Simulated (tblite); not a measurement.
# Geometry relaxation, with input and output: GeNH5

- system: GeNH5 (Ge(NH2)H3), SMILES [H][Ge]([H])([H])[NH2]
- method: IPEA1-xTB, R-SCC (tblite 0.8.0)

The geometry comes from this level: GFN2-xTB.

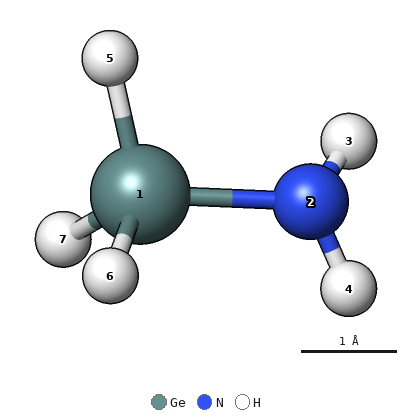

**Figure 1.** The starting structure (ball-and-stick view, seen at a tilt; atoms are numbered from 1 in the order of the input). Sticks mark near contacts. Bond lengths as drawn: Ge–H 1.49 to 1.51 Å, Ge–N 1.81 Å and H–N 1.01 Å.

The input (run.py):
```python
"""IPEA1-xTB geometry optimisation with ASE"""
import json
import numpy as np
from ase.io import read
from tblite.ase import TBLite
from ase.units import Debye
from ase.optimize import LBFGS

system = read("start.xyz")
start = system.get_positions()

system.calc = TBLite(method="IPEA1-xTB", charge=0, verbosity=0)
opt = LBFGS(system, trajectory="opt.traj", logfile="-")
done = opt.run(fmax=0.1, steps=400)
print("converged:", done, "after", opt.nsteps, "steps")
print(f"Energy: {system.get_potential_energy():.6f} eV")
print(f"Dipole: {np.linalg.norm(system.get_dipole_moment()) / Debye:.4f} D")
for a, q in zip(system, system.get_charges()):
    print(f"{a.symbol}{a.index + 1} {q:+.4f}")
print("Final positions (angstrom):")
for a in system:
    print(f"{a.symbol:<2} {a.x:12.6f} {a.y:12.6f} {a.z:12.6f}")
print(f"largest displacement {np.linalg.norm(system.positions - start, axis=1).max():.4f} angstrom")
json.dump(dict(energy=system.get_potential_energy(), forces=system.get_forces().tolist(), dipole=system.get_dipole_moment().tolist(), charges=system.get_charges().tolist(),
               symbols=system.get_chemical_symbols(), start=start.tolist(), final=system.positions.tolist(), success=bool(done)), open("results.json", "w"))
```

File start.xyz:
```
7

Ge     0.001870     0.008200    -0.700060
N      0.101990     0.207170     1.092580
H      0.696620    -0.444610     1.586460
H     -0.773000     0.276660     1.592730
H      1.409380    -0.001760    -1.191150
H     -0.742670     1.197230    -1.206820
H     -0.694180    -1.242890    -1.173740
```

Hardware: 1 thread of AMD EPYC (Zen 5), 16 GiB of memory available, shared host.

Command:
```bash
python run.py
```

Output:
```
Step     Time          Energy          fmax
LBFGS:    0 19:14:59     -241.100154        0.995062
LBFGS:    1 19:14:59     -241.130460        0.528422
LBFGS:    2 19:14:59     -241.138965        0.246975
LBFGS:    3 19:14:59     -241.143146        0.326494
LBFGS:    4 19:14:59     -241.150343        0.317448
LBFGS:    5 19:14:59     -241.154075        0.173802
LBFGS:    6 19:14:59     -241.156069        0.123217
LBFGS:    7 19:14:59     -241.156761        0.071740
converged: True after 7 steps
Energy: -241.156761 eV
Dipole: 2.6417 D
Ge1 -0.2965
N2 -0.2717
H3 +0.2099
H4 +0.2100
H5 +0.0492
H6 +0.0488
H7 +0.0502
Final positions (angstrom):
Ge    -0.001171     0.003463    -0.690584
N      0.121077     0.242427     1.137689
H      0.692335    -0.464096     1.613804
H     -0.784512     0.267076     1.619874
H      1.383537     0.001964    -1.230242
H     -0.727785     1.175574    -1.245314
H     -0.683471    -1.226407    -1.205227
largest displacement 0.0604 angstrom
```

Trajectory as extended XYZ (Å, eV, eV/Å), 8 frames, from step=0 to step=7:
```
7
Properties=species:S:1:pos:R:3:forces:R:3 step=0 energy=-241.10015
Ge    0.0019    0.0082   -0.7001   -0.1512  -0.2582  -0.9490
N     0.1020    0.2072    1.0926    0.3534   0.6140   0.4475
H     0.6966   -0.4446    1.5865    0.3991  -0.4926   0.4067
H    -0.7730    0.2767    1.5927   -0.6675   0.0363   0.4309
H     1.4094   -0.0018   -1.1911   -0.2447   0.0184  -0.1184
H    -0.7427    1.1972   -1.2068    0.1420  -0.2130  -0.1137
H    -0.6942   -1.2429   -1.1737    0.1690   0.2951  -0.1040
7
Properties=species:S:1:pos:R:3:forces:R:3 step=1 energy=-241.13046
Ge   -0.0003    0.0045   -0.7136   -0.0371  -0.0669  -0.2319
N     0.1070    0.2159    1.0990    0.1063   0.2708   0.4411
H     0.7023   -0.4516    1.5923    0.0612  -0.1567   0.1490
H    -0.7825    0.2772    1.5989   -0.1233  -0.0299   0.1298
H     1.4059   -0.0015   -1.1928   -0.1252   0.0144  -0.1641
H    -0.7406    1.1942   -1.2084    0.0719  -0.1060  -0.1614
H    -0.6918   -1.2387   -1.1752    0.0463   0.0742  -0.1626
7
Properties=species:S:1:pos:R:3:forces:R:3 step=2 energy=-241.13897
Ge   -0.0014    0.0026   -0.7203    0.0185   0.0364   0.2436
N     0.1100    0.2229    1.1094    0.0973   0.1111   0.1086
H     0.7044   -0.4559    1.5962   -0.0646  -0.0389   0.0736
H    -0.7864    0.2766    1.6025   -0.0213  -0.0534   0.0905
H     1.4027   -0.0011   -1.1966   -0.0511   0.0124  -0.1742
H    -0.7388    1.1915   -1.2122    0.0304  -0.0415  -0.1745
H    -0.6905   -1.2365   -1.1789   -0.0092  -0.0262  -0.1675
7
Properties=species:S:1:pos:R:3:forces:R:3 step=3 energy=-241.14315
Ge   -0.0015    0.0024   -0.7190    0.0220   0.0393   0.3234
N     0.1132    0.2280    1.1153   -0.0088   0.0295   0.0799
H     0.7043   -0.4586    1.5994   -0.1147   0.0228   0.0309
H    -0.7888    0.2754    1.6059    0.1196  -0.0587   0.0148
H     1.4004   -0.0008   -1.2013   -0.0413   0.0116  -0.1587
H    -0.7375    1.1896   -1.2168    0.0244  -0.0328  -0.1572
H    -0.6900   -1.2360   -1.1835   -0.0011  -0.0117  -0.1331
7
Properties=species:S:1:pos:R:3:forces:R:3 step=4 energy=-241.15034
Ge   -0.0017    0.0023   -0.7102    0.0150   0.0313   0.3155
N     0.1184    0.2386    1.1294   -0.0402  -0.1186  -0.0547
H     0.7016   -0.4635    1.6064   -0.1611   0.1082  -0.0234
H    -0.7902    0.2719    1.6125    0.1735  -0.0421  -0.0174
H     1.3947    0.0002   -1.2139   -0.0578   0.0103  -0.0943
H    -0.7342    1.1848   -1.2293    0.0326  -0.0475  -0.0923
H    -0.6887   -1.2344   -1.1949    0.0379   0.0585  -0.0335
7
Properties=species:S:1:pos:R:3:forces:R:3 step=5 energy=-241.15408
Ge   -0.0016    0.0026   -0.7004    0.0103   0.0163   0.1548
N     0.1215    0.2432    1.1367   -0.1041  -0.1014  -0.0953
H     0.6975   -0.4648    1.6104   -0.0876   0.0575   0.0058
H    -0.7890    0.2691    1.6167    0.1566  -0.0173  -0.0218
H     1.3901    0.0010   -1.2230   -0.0803   0.0097  -0.0405
H    -0.7315    1.1810   -1.2383    0.0437  -0.0660  -0.0358
H    -0.6871   -1.2321   -1.2022    0.0614   0.1013   0.0328
7
Properties=species:S:1:pos:R:3:forces:R:3 step=6 energy=-241.15607
Ge   -0.0013    0.0031   -0.6927    0.0021   0.0052  -0.0152
N     0.1214    0.2441    1.1387   -0.0188  -0.0835  -0.0648
H     0.6941   -0.4648    1.6130   -0.0349   0.0271   0.0145
H    -0.7860    0.2674    1.6189    0.0267   0.0076   0.0251
H     1.3859    0.0016   -1.2286   -0.0720   0.0099  -0.0101
H    -0.7291    1.1775   -1.2438    0.0399  -0.0595  -0.0065
H    -0.6851   -1.2289   -1.2055    0.0569   0.0934   0.0568
7
Properties=species:S:1:pos:R:3:forces:R:3 step=7 energy=-241.15676
Ge   -0.0012    0.0035   -0.6906    0.0037   0.0040  -0.0638
N     0.1211    0.2424    1.1377   -0.0314  -0.0242  -0.0257
H     0.6923   -0.4641    1.6138    0.0194  -0.0260   0.0388
H    -0.7845    0.2671    1.6199   -0.0079   0.0172   0.0289
H     1.3835    0.0020   -1.2302   -0.0373   0.0101  -0.0124
H    -0.7278    1.1756   -1.2453    0.0218  -0.0295  -0.0081
H    -0.6835   -1.2264   -1.2052    0.0317   0.0484   0.0424
```

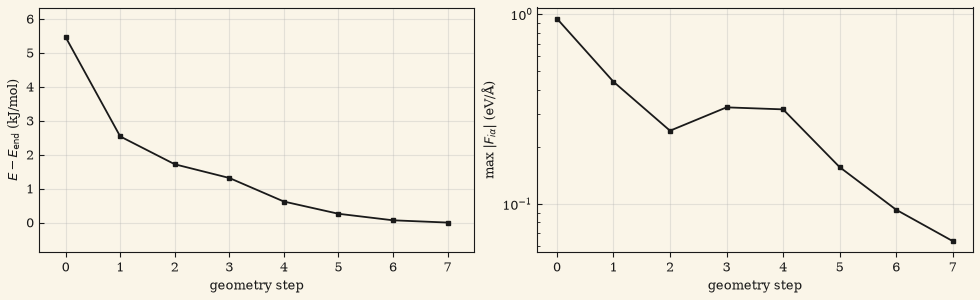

**Figure 2.** Progress of the relaxation, step by step (steps are counted from 0).

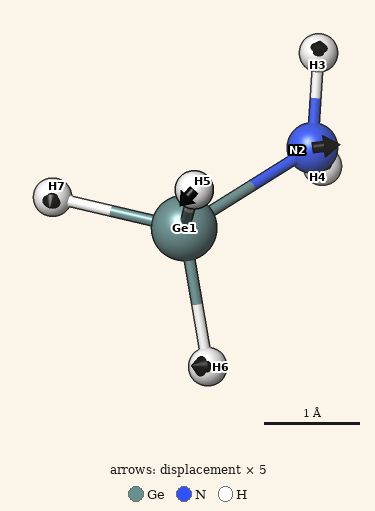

**Figure 3.** The starting structure with the displacements as black arrows, magnified 5 times (ball-and-stick view, seen at a tilt). The two geometries are laid on each other by the best rigid fit. After 7 geometry steps the energy has fallen by 5.46 kJ/mol. Largest force component: 0.95 eV/Å at the start, 0.064 eV/Å at the end. The atom that moves furthest after the best rigid fit is N2 (0.060 Å). Largest moves by element: N 0.060 Å, H 0.047 Å, Ge 0.011 Å. Distances before and after: Ge1–N2 1.806 → 1.848 Å, N2–H3 1.011 → 1.026 Å, Ge1–H7 1.508 → 1.498 Å, Ge1–H5 1.491 → 1.486 Å. Among the angles that change: N2–Ge1–H7 115.4° → 118.4°, H5–Ge1–H6 111.4° → 108.7°, Ge1–N2–H3 116.5° → 114.0°. (Atoms are counted from 1 in the order of the input.)

Key numbers:

| quantity | value |
| --- | --- |
| outcome | converged |
| total energy | −8.862347 hartree |
| largest force | 0.072 eV/Å |
| dipole moment | 2.64 D |
| peak memory | 0.11 GiB |

Notes:

Settings chosen away from the usual ones: fmax. These settings are looser than, or depart from, a standard set-up, so the numbers are not reference values for this system.

The tblite run behind this (7 atoms in its input) took 0.3 s on one thread of AMD EPYC 9R45 (Zen 5). The machine was shared with other jobs.
